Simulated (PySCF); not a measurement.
# C6H3F2O2−: runs on many settings

Which settings matter for C6H3F2O2− (`O=C([O-])C1=CC(F)=C(F)C1`)?

The runs use PySCF 2.14.0, with density-fitted response routines of our own; the level of theory stands in each step. All values are computed, except where a source is named. Atoms are numbered from 0 throughout.

### 1 The starting structure

13 atoms, charge -1, multiplicity 1; geometry from: GFN2-xTB.

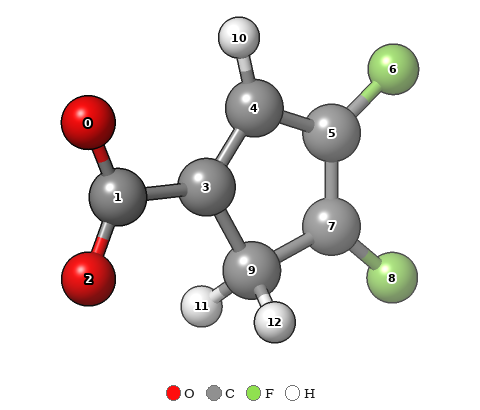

The starting geometry (oxygen red, carbon grey, fluorine green, hydrogen white), atoms numbered.

### 2 NMR shieldings: PBE0/pcSseg-1

The job: settings as JSON, then the geometry in Å.

```
{"job": {"kind": "nmr", "xc": "PBE0", "basis": "pcSseg-1"}, "charge": -1, "multiplicity": 1}
O      2.620588     1.517454     0.177553
C      2.189114     0.387986    -0.076370
O      2.790664    -0.648085    -0.388360
C      0.641312     0.234656     0.007857
C     -0.278219     1.169434     0.319533
C     -1.590219     0.572191     0.271525
F     -2.733815     1.248871     0.535966
C     -1.484408    -0.720987    -0.068180
F     -2.481679    -1.629292    -0.220646
C     -0.052950    -1.067613    -0.270048
H     -0.089542     2.196337     0.566449
H      0.298984    -1.846410     0.408294
H      0.165783    -1.414056    -1.281301
```

With the program's defaults for keys left out, this is: GIAO PBE0/pcSseg-1 NMR shielding, non-relativistic, gas phase.

Run with:

```
> OMP_NUM_THREADS=1 python probes_run.py task.json out
```

One launch serves the whole session: the jobs run in the order shown.

What it wrote:

```text
coarse grid: 12720 points
cycle   1  E = -579.5642121003  dE =  1.915e+00  |g| = 1.201e+00  |ddm| = 3.683e+00
cycle   2  E = -577.3798296889  dE =  2.184e+00  |g| = 2.822e+00  |ddm| = 5.067e+00
cycle   3  E = -579.7273619611  dE = -2.348e+00  |g| = 6.209e-01  |ddm| = 4.603e+00
cycle   4  E = -579.8303395262  dE = -1.030e-01  |g| = 1.818e-01  |ddm| = 7.541e-01
cycle   5  E = -579.8349610917  dE = -4.622e-03  |g| = 1.239e-01  |ddm| = 3.059e-01
cycle   6  E = -579.8386094060  dE = -3.648e-03  |g| = 3.452e-02  |ddm| = 1.494e-01
cycle   7  E = -579.8388733387  dE = -2.639e-04  |g| = 6.682e-03  |ddm| = 3.202e-02
cycle   8  E = -579.8388819848  dE = -8.646e-06  |g| = 2.559e-03  |ddm| = 1.036e-02
final grid: 128992 points
cycle   9  E = -579.9317770237  dE = -3.046e-05  |g| = 1.252e-02  |ddm| = 3.685e-02
cycle  10  E = -579.9317308026  dE =  4.622e-05  |g| = 2.019e-02  |ddm| = 3.407e-02
cycle  11  E = -579.9318070367  dE = -7.623e-05  |g| = 1.217e-03  |ddm| = 2.169e-02
cycle  12  E = -579.9318072735  dE = -2.368e-07  |g| = 4.968e-04  |ddm| = 1.530e-03
cycle  13  E = -579.9318073105  dE = -3.699e-08  |g| = 2.403e-04  |ddm| = 6.836e-04
cycle  14  E = -579.9318073208  dE = -1.033e-08  |g| = 4.896e-05  |ddm| = 2.728e-04
cycle  15  E = -579.9318073213  dE = -4.759e-10  |g| = 1.849e-05  |ddm| = 7.124e-05
converged SCF energy = -579.9318073213

GIAO shielding tensors (ppm)
atom      isotropic    diamagn.    paramagn.     s11        s22        s33       span
  0 O       16.012     407.365    -391.353   -176.104    -35.682    259.821    435.926
  1 C       23.717     236.662    -212.945    -72.820     63.317     80.654    153.475
  2 O       11.842     407.701    -395.859   -179.466    -37.514    252.506    431.972
  3 C       27.134     264.401    -237.267    -79.780     22.788    138.394    218.174
  4 C       64.281     252.764    -188.483    -30.066     80.285    142.624    172.691
  5 C       34.591     256.076    -221.484    -24.946     61.047     67.673     92.618
  6 F      334.822     472.959    -138.137    252.369    327.282    424.814    172.445
  7 C       35.739     256.662    -220.922    -11.710     54.230     64.699     76.408
  8 F      338.838     472.365    -133.527    260.294    312.554    443.666    183.372
  9 C      146.699     250.431    -103.732    138.142    143.315    158.640     20.497
 10 H       25.476      33.293      -7.817     23.867     25.242     27.319      3.452
 11 H       28.640      30.459      -1.819     24.266     28.051     33.602      9.337
 12 H       28.640      30.457      -1.817     24.266     28.053     33.603      9.337
```

It took 29 s on 1 thread of Intel Xeon Platinum 8488C, shared host; peak memory 0.81 GiB.

The references, computed at this level on geometries of the same kind, shield at (ppm): 1H TMS 31.72, 13C TMS 186.9, 19F CFCl3 170.9, 17O H2O 336.1. Their shielding less the atom's gives the shift. The references are single molecules in the gas phase, so shifts against H2O, NH3, PH3, H3PO4 or CFCl3 are not on the usual liquid scales and can be off by tens of ppm. Atoms listed in one row are averaged.

```csv
atoms,environment,σ (ppm),δ (ppm)
C1,carboxylate carbon,23.7,163.2
C3,α carbon of a C=C–C=O unit,27.1,159.8
C5,fully substituted alkene carbon,34.6,152.3
C7,fully substituted alkene carbon,35.7,151.2
C4,β carbon of a C=C–C=O unit,64.3,122.6
C9,allylic sp3 CH2,146.7,40.2
H10,hydrogen on a β carbon of a C=C–C=O unit,25.48,6.24
"H11, H12",hydrogen on an allylic sp3 CH2,28.64,3.08
"O0, O2",carboxylate oxygen,13.9,322.2
F6,vinylic fluorine,334.8,-163.9
F8,vinylic fluorine,338.8,-167.9
```

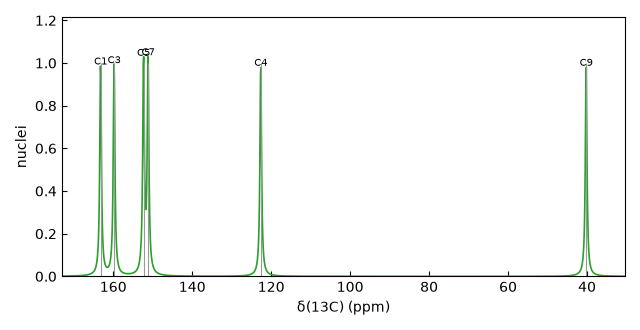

13C lines at the computed shifts, without couplings. Lines are broadened to a width of 0.49 ppm (Lorentzian).

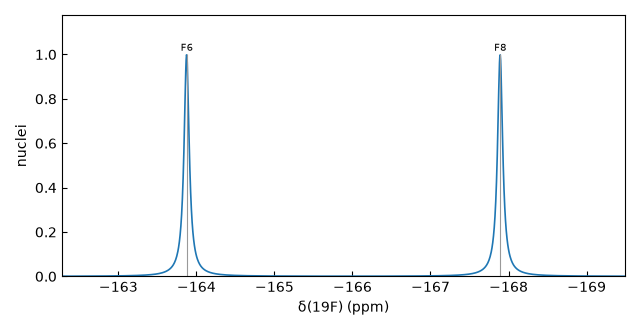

19F lines at the computed shifts, without couplings. Lines are broadened to a width of 0.08 ppm (Lorentzian).

Charges from the same density, by scheme (e):

| atoms | Mulliken | IAO | Hirshfeld | ESP fit |
| --- | --- | --- | --- | --- |
| O0, O2 | -0.56 | -0.65 | -0.43 | -0.74 |
| C1 | 0.51 | 0.50 | 0.10 | 0.78 |
| C3 | -0.39 | -0.04 | -0.02 | -0.09 |
| C4 | -0.06 | -0.22 | -0.10 | -0.39 |
| C5 | 0.25 | 0.21 | 0.03 | 0.26 |
| F6 | -0.30 | -0.28 | -0.12 | -0.21 |
| C7 | 0.15 | 0.19 | 0.03 | 0.05 |
| F8 | -0.30 | -0.28 | -0.12 | -0.19 |
| C9 | -0.10 | -0.29 | -0.09 | -0.19 |

ESP fit charges:

O0 -0.74; C1 0.78; O2 -0.75; C3 -0.09; C4 -0.39; C5 0.26; F6 -0.21; C7 0.05; F8 -0.19; C9 -0.19; H10 0.20; H11 0.13; H12 0.13

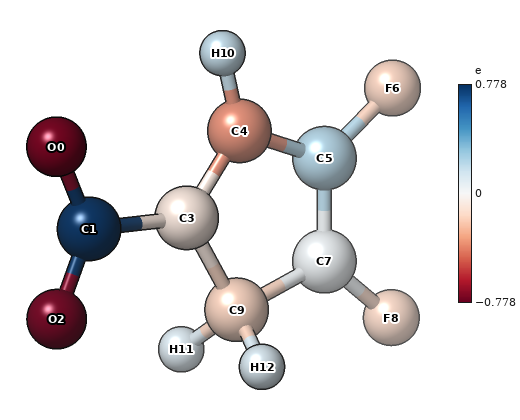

ESP fit charges, as colours on the atoms.

Mayer bond orders: O0–C1 1.80, C1–O2 1.76, C1–C3 0.82, C3–C4 1.69, C4–C5 1.08, C5–F6 0.91, C5–C7 1.69, C7–F8 0.91, C7–C9 1.04, C9–C3 1.02.

Ring of atoms C3, C4, C5, C7, C9: NICS(0) -7.6, NICS(1) -5.1, NICS(1)zz -6.8 ppm (means of both faces).

### 3 Excited states and response: PBE0/def2-SVPD

Settings changed since step 2:

```diff
@@ -1,2 +1,2 @@
-{"job": {"kind": "nmr", "xc": "PBE0", "basis": "pcSseg-1"}, "charge": -1, "multiplicity": 1}
+{"job": {"kind": "uv", "xc": "PBE0", "basis": "def2-SVPD", "nstates": 6, "ntriplets": 2}, "charge": -1, "multiplicity": 1}
 O      2.620588     1.517454     0.177553
```

With the program's defaults for keys left out, this is: TDDFT PBE0/def2-SVPD, vertical, gas phase, core orbitals frozen in the response.

What it wrote:

```text
coarse grid: 12720 points
cycle   1  E = -579.2373429559  dE =  1.834e+00  |g| = 1.139e+00  |ddm| = 7.443e+00
cycle   2  E = -576.3775068636  dE =  2.860e+00  |g| = 3.164e+00  |ddm| = 2.868e+01
cycle   3  E = -579.4001887327  dE = -3.023e+00  |g| = 5.982e-01  |ddm| = 2.833e+01
cycle   4  E = -579.5002578988  dE = -1.001e-01  |g| = 1.596e-01  |ddm| = 1.727e+00
cycle   5  E = -579.5021467798  dE = -1.889e-03  |g| = 1.274e-01  |ddm| = 7.463e-01
cycle   6  E = -579.5060184855  dE = -3.872e-03  |g| = 3.234e-02  |ddm| = 3.366e-01
cycle   7  E = -579.5062743276  dE = -2.558e-04  |g| = 7.416e-03  |ddm| = 7.916e-02
cycle   8  E = -579.5062833721  dE = -9.044e-06  |g| = 4.398e-03  |ddm| = 2.167e-02
cycle   9  E = -579.5062869060  dE = -3.534e-06  |g| = 1.761e-03  |ddm| = 1.348e-02
final grid: 128992 points
cycle  10  E = -579.5985625535  dE = -2.529e-05  |g| = 1.249e-02  |ddm| = 1.573e-01
cycle  11  E = -579.5985070224  dE =  5.553e-05  |g| = 2.123e-02  |ddm| = 6.373e-02
cycle  12  E = -579.5985930809  dE = -8.606e-05  |g| = 1.727e-03  |ddm| = 3.700e-02
cycle  13  E = -579.5985936394  dE = -5.586e-07  |g| = 5.802e-04  |ddm| = 4.217e-03
cycle  14  E = -579.5985937013  dE = -6.189e-08  |g| = 1.580e-04  |ddm| = 1.378e-03
cycle  15  E = -579.5985937064  dE = -5.100e-09  |g| = 4.110e-05  |ddm| = 4.301e-04
cycle  16  E = -579.5985937067  dE = -2.942e-10  |g| = 2.114e-05  |ddm| = 1.574e-04
converged SCF energy = -579.5985937067

Static polarisability (au): isotropic 83.252, principal 53.006 92.098 104.653

Singlet excitations
state   eV       nm        f      main configurations
  1   3.5903    345.3   0.00000   H->L 0.97
  2   3.7075    334.4   0.00003   H-1->L 0.98
  3   4.3239    286.7   0.01283   H-2->L 0.96
  4   4.7150    263.0   0.10350   H-3->L 0.91
  5   5.0201    247.0   0.01209   H->L+1 0.96
  6   5.0565    245.2   0.00163   H-3->L+1 0.88, H-2->L+1 0.10

Triplet excitations (Tamm-Dancoff, eV): 2.8621 3.3725
```

Wall time 41 s (1 thread of Intel Xeon Platinum 8488C, shared host); peak memory 0.95 GiB.

The orbitals next to the gap, with their largest atomic shares:

```
orbital     eV                      atoms
 HOMO−3  -2.75  C3 21 %, C7 21 %, C4 16 %
 HOMO−2  -2.55  O0 47 %, O2 36 %, C1 12 %
 HOMO−1  -2.32  O2 51 %, O0 20 %, C3 13 %
   HOMO  -2.16   O0 59 %, O2 28 %, C1 6 %
   LUMO   2.72  C3 21 %, C4 17 %, C7 14 %
 LUMO+1   3.55  C7 25 %, C5 23 %, F8 17 %
 LUMO+2   4.41  F6 20 %, F8 16 %, C9 13 %
```

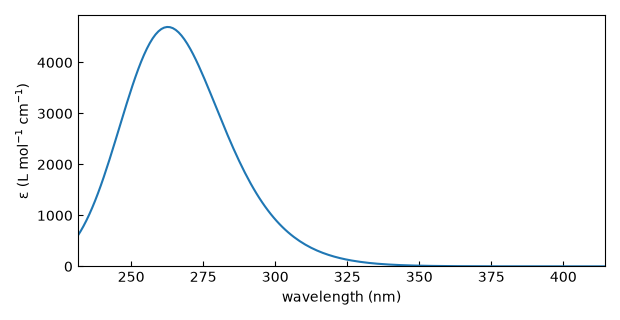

Absorption spectrum: each of the 6 states is a Gaussian band of 0.4 eV half-width at 1/e. Beyond the last state computed it falls off for lack of states.

Further results of this job:

```
           property  computed
polarisability (Å³)     12.34
 HOMO–LUMO gap (eV)      4.87
      −ε(HOMO) (eV)      2.16
```

### 4 J couplings: PBE0/pcSseg-0

Settings changed since step 3:

```diff
@@ -1,2 +1,2 @@
-{"job": {"kind": "uv", "xc": "PBE0", "basis": "def2-SVPD", "nstates": 6, "ntriplets": 2}, "charge": -1, "multiplicity": 1}
+{"job": {"kind": "j", "xc": "PBE0", "basis": "pcSseg-0"}, "charge": -1, "multiplicity": 1}
 O      2.620588     1.517454     0.177553
```

Method: PBE0/pcSseg-0 indirect spin-spin coupling, non-relativistic, gas phase.

What it wrote:

```text
coarse grid: 12720 points
cycle   1  E = -578.4629769458  dE =  1.931e+00  |g| = 1.163e+00  |ddm| = 4.427e+00
cycle   2  E = -576.2671056670  dE =  2.196e+00  |g| = 2.771e+00  |ddm| = 5.006e+00
cycle   3  E = -578.6524466293  dE = -2.385e+00  |g| = 5.194e-01  |ddm| = 4.595e+00
cycle   4  E = -578.7292176483  dE = -7.677e-02  |g| = 1.630e-01  |ddm| = 8.785e-01
cycle   5  E = -578.7329938579  dE = -3.776e-03  |g| = 1.139e-01  |ddm| = 3.834e-01
cycle   6  E = -578.7363532990  dE = -3.359e-03  |g| = 2.511e-02  |ddm| = 1.702e-01
cycle   7  E = -578.7364874916  dE = -1.342e-04  |g| = 8.983e-03  |ddm| = 3.598e-02
cycle   8  E = -578.7365020227  dE = -1.453e-05  |g| = 3.515e-03  |ddm| = 1.293e-02
cycle   9  E = -578.7365041793  dE = -2.157e-06  |g| = 1.139e-03  |ddm| = 5.268e-03
final grid: 128992 points
cycle  10  E = -578.6278109042  dE = -3.257e-05  |g| = 5.606e-03  |ddm| = 2.977e-02
cycle  11  E = -578.6278030708  dE =  7.833e-06  |g| = 8.537e-03  |ddm| = 1.798e-02
cycle  12  E = -578.6278176125  dE = -1.454e-05  |g| = 1.677e-03  |ddm| = 1.158e-02
cycle  13  E = -578.6278181060  dE = -4.935e-07  |g| = 5.781e-04  |ddm| = 2.410e-03
cycle  14  E = -578.6278181654  dE = -5.942e-08  |g| = 8.315e-05  |ddm| = 6.965e-04
cycle  15  E = -578.6278181667  dE = -1.320e-09  |g| = 2.713e-05  |ddm| = 1.306e-04
cycle  16  E = -578.6278181669  dE = -1.655e-10  |g| = 5.739e-06  |ddm| = 4.223e-05
converged SCF energy = -578.6278181669

Indirect spin-spin couplings (Hz)
  i      j    bonds     total        FC       PSO       DSO        SD
  0 O    6 F    5      1.648     0.414     0.320     0.076     0.839
  0 O    8 F    5    -12.125    -3.849    -5.031     0.115    -3.360
  0 O   11 H    4      0.398     0.266    -0.019     0.150         -
  0 O   12 H    4      0.398     0.266    -0.019     0.150         -
  1 C    6 F    4      2.980     2.421     0.191    -0.152     0.520
  1 C    8 F    4     -5.303    -5.513     0.385    -0.153    -0.021
  1 C   10 H    3      3.503     3.543    -0.127     0.087         -
  1 C   11 H    3      0.602     0.596    -0.137     0.144         -
  1 C   12 H    3      0.601     0.594    -0.137     0.144         -
  2 O    6 F    5     -1.308    -2.133     0.504     0.115     0.206
  2 O    8 F    5     -1.917     0.074    -1.056     0.077    -1.013
  2 O   11 H    4     -0.450    -0.389     0.051    -0.113         -
  2 O   12 H    4     -0.450    -0.388     0.051    -0.113         -
  3 C    6 F    3    -24.442   -19.004    -0.668    -0.276    -4.494
  3 C    8 F    3     11.442    15.451   -12.471    -0.245     8.707
  3 C   10 H    2     -9.011    -6.942    -1.808    -0.261         -
  3 C   11 H    2     -9.132    -9.163    -0.094     0.125         -
  3 C   12 H    2     -9.123    -9.155    -0.094     0.126         -
  4 C    6 F    2     59.983    62.489    -6.562    -0.033     4.089
  4 C    8 F    3    -22.674   -13.680    -3.084    -0.315    -5.596
  4 C   10 H    1    187.769   186.071     0.540     1.159         -
  4 C   11 H    3      3.357     3.699    -0.054    -0.288         -
  4 C   12 H    3      3.347     3.689    -0.053    -0.288         -
  5 C    6 F    1   -474.111  -485.137     5.680     1.181     4.165
  5 C    8 F    2     62.305    78.315   -29.852    -0.043    13.884
  5 C   10 H    2     -2.557    -2.134    -0.327    -0.096         -
  5 C   11 H    3      7.505     7.674     0.044    -0.214         -
  5 C   12 H    3      7.532     7.702     0.044    -0.214         -
  6 F    7 C    2     60.638    76.439   -30.128    -0.036    14.363
  6 F    8 F    3     69.445    44.334   -13.244    -0.157    38.511
  6 F    9 C    3      0.252     3.968    -3.801    -0.306     0.390
  6 F   10 H    3     -2.558    -1.842    -0.372    -0.123    -0.221
  6 F   11 H    4     11.453    12.534     0.330    -1.255    -0.155
  6 F   12 H    4     11.477    12.560     0.329    -1.256    -0.156
  7 C    8 F    1   -491.300  -501.133    10.152     1.171    -1.489
  7 C   10 H    3     10.151    10.366     0.200    -0.415         -
  7 C   11 H    2    -12.808   -12.782    -0.148     0.121         -
  7 C   12 H    2    -12.824   -12.798    -0.147     0.121         -
  8 F    9 C    2     34.492    38.192    -5.122    -0.025     1.447
  8 F   10 H    4      4.285     5.900    -0.086    -1.479    -0.050
  8 F   11 H    3     -4.487    -5.890     1.554    -0.232     0.081
  8 F   12 H    3     -4.503    -5.906     1.554    -0.234     0.084
  9 C   10 H    3      8.536     8.870     0.122    -0.456         -
  9 C   11 H    1    139.304   136.709     1.402     1.192         -
  9 C   12 H    1    139.267   136.673     1.402     1.192         -
 10 H   11 H    4     -1.961    -0.916     0.681    -1.726         -
 10 H   12 H    4     -1.960    -0.916     0.681    -1.725         -
 11 H   12 H    2    -19.777   -19.452     0.978    -1.303         -
```

Wall time 12 s (1 thread of Intel Xeon Platinum 8488C, shared host); peak memory 0.59 GiB.

This basis has no tight s functions, so the Fermi-contact terms are rough.

A choice of the couplings up to four bonds, sorted by the number of bonds, with means over like pairs; isotopes 13C, 19F, 1H, 17O:

```
   pair  bonds  J (Hz)  Fermi contact (Hz)  dihedral (°)
  C7–F8      1  -491.3              -501.1             –
  C5–F6      1  -474.1              -485.1             –
 C4–H10      1   187.8               186.1             –
 C9–H11      1   139.3               136.7             –
  C5–F8      2    62.3                78.3             –
  F6–C7      2    60.6                76.4             –
  C4–F6      2    60.0                62.5             –
  F8–C9      2    34.5                38.2             –
H11–H12      2   -19.8               -19.5             –
 C7–H11      2   -12.8               -12.8             –
 C3–H11      2    -9.1                -9.2             –
 C3–H10      2    -9.0                -6.9             –
 C5–H10      2    -2.6                -2.1             –
  F6–F8      3    69.4                44.3             0
  C3–F6      3   -24.4               -19.0           180
  C4–F8      3   -22.7               -13.7           180
  C3–F8      3    11.4                15.5          -180
 C7–H10      3    10.2                10.4           180
 C9–H10      3     8.5                 8.9          -180
 C5–H11      3     7.5                 7.7           119
 F8–H11      3    -4.5                -5.9           -61
 C1–H10      3     3.5                 3.5             0
 F6–H11      4    11.5                12.5             –
  C1–F8      4    -5.3                -5.5             –
 F8–H10      4     4.3                 5.9             –
  C1–F6      4     3.0                 2.4             –
H10–H11      4    -2.0                -0.9             –
```

The spin-dipole term was solved for some atoms only; pairs without it lack that part.

The response was solved for the nuclei of F, H alone, so couplings that need other nuclei can be missing.

Quadrupole couplings from the field gradients of the same density:

```csv
atom,isotope,eQq/h (MHz),η
O2,17O,9.111,0.39
O0,17O,9.012,0.40
```

Shifts (PBE0/pcSseg-1, unscaled) and these couplings together give the proton spectrum at 400 MHz below.

1H NMR δ 6.24 (ddt, J = 4.3, 2.6, 2.0 Hz, 1H), 3.08 (ddd, J = 11.5, 4.5, 2.0 Hz, 2H). The letters are first-order; like nuclei with unlike couplings give more lines.

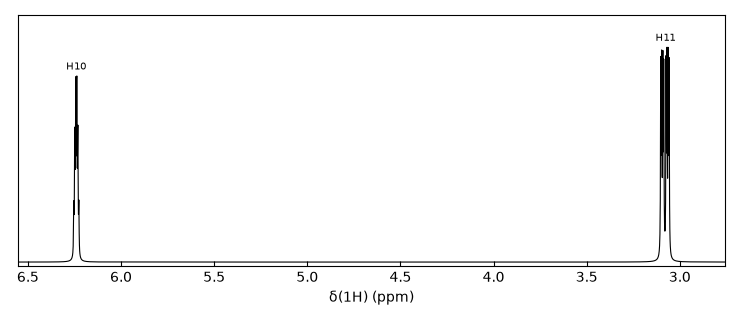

Simulated proton spectrum at 400 MHz, by exact diagonalisation of each spin system; lines 1.2 Hz wide, exchangeable protons uncoupled.

### 5 Excited states and response: B97-D/ANO-RCC-VDZP

Settings changed since step 4:

```diff
@@ -1,2 +1,2 @@
-{"job": {"kind": "j", "xc": "PBE0", "basis": "pcSseg-0"}, "charge": -1, "multiplicity": 1}
+{"job": {"kind": "uv", "xc": "B97-D", "basis": "ANO-RCC-VDZP", "nstates": 6, "ntriplets": 0, "tda": true, "scf": {"guess": "huckel"}}, "charge": -1, "multiplicity": 1}
 O      2.620588     1.517454     0.177553
```

Level: TDA B97-D/ANO-RCC-VDZP, vertical, gas phase, core orbitals frozen in the response.

What it wrote:

```text
final grid: 128992 points
cycle   1  E = -543.5254169072  dE =  3.302e+01  |g| = 1.029e+01  |ddm| = 1.172e+01
cycle   2  E = -308.7300691566  dE =  2.348e+02  |g| = 1.759e+01  |ddm| = 2.061e+01
cycle   3  E = -500.3759623324  dE = -1.916e+02  |g| = 1.093e+01  |ddm| = 3.443e+01
cycle   4  E = -417.3862707064  dE =  8.299e+01  |g| = 1.482e+01  |ddm| = 3.442e+01
cycle   5  E = -574.8023876276  dE = -1.574e+02  |g| = 4.319e+00  |ddm| = 1.706e+01
cycle   6  E = -575.1966778349  dE = -3.943e-01  |g| = 4.476e+00  |ddm| = 5.638e+00
cycle   7  E = -580.1868320552  dE = -4.990e+00  |g| = 1.010e+00  |ddm| = 5.964e+00
cycle   8  E = -580.3130717484  dE = -1.262e-01  |g| = 6.269e-01  |ddm| = 1.382e+00
cycle   9  E = -580.3658531465  dE = -5.278e-02  |g| = 3.974e-01  |ddm| = 1.167e+00
cycle  10  E = -580.4037547402  dE = -3.790e-02  |g| = 1.299e-01  |ddm| = 5.933e-01
cycle  11  E = -580.4067966007  dE = -3.042e-03  |g| = 6.706e-02  |ddm| = 1.998e-01
cycle  12  E = -580.4075837201  dE = -7.871e-04  |g| = 2.909e-02  |ddm| = 8.771e-02
cycle  13  E = -580.4077607872  dE = -1.771e-04  |g| = 5.426e-03  |ddm| = 3.328e-02
cycle  14  E = -580.4077634506  dE = -2.663e-06  |g| = 4.132e-03  |ddm| = 1.162e-02
cycle  15  E = -580.4077680063  dE = -4.556e-06  |g| = 9.227e-04  |ddm| = 5.500e-03
cycle  16  E = -580.4077681851  dE = -1.788e-07  |g| = 2.852e-04  |ddm| = 1.042e-03
cycle  17  E = -580.4077682027  dE = -1.761e-08  |g| = 6.519e-05  |ddm| = 3.015e-04
cycle  18  E = -580.4077682029  dE = -1.278e-10  |g| = 5.780e-05  |ddm| = 1.247e-04
cycle  19  E = -580.4077682036  dE = -7.428e-10  |g| = 1.634e-05  |ddm| = 6.835e-05
converged SCF energy = -580.4077682036

Static polarisability (au): isotropic 75.486, principal 39.772 87.003 99.684

Singlet excitations
state   eV       nm        f      main configurations
  1   2.3966    517.3   0.00001   H->L 1.00
  2   2.7490    451.0   0.00014   H-1->L 1.00
  3   3.2929    376.5   0.00614   H-2->L 0.95
  4   3.7003    335.1   0.01782   H->L+1 0.99
  5   3.9631    312.8   0.00127   H-1->L+1 0.98
  6   4.3459    285.3   0.00075   H-2->L+1 1.00
```

Run time: 1.7 min. Hardware: 1 thread of Intel Xeon Platinum 8488C, shared host; peak memory 0.61 GiB.

Key values: HOMO -0.14 eV, LUMO 2.23 eV; lowest singlet 2.40 eV.

(Part 1 of 2 ends here.)
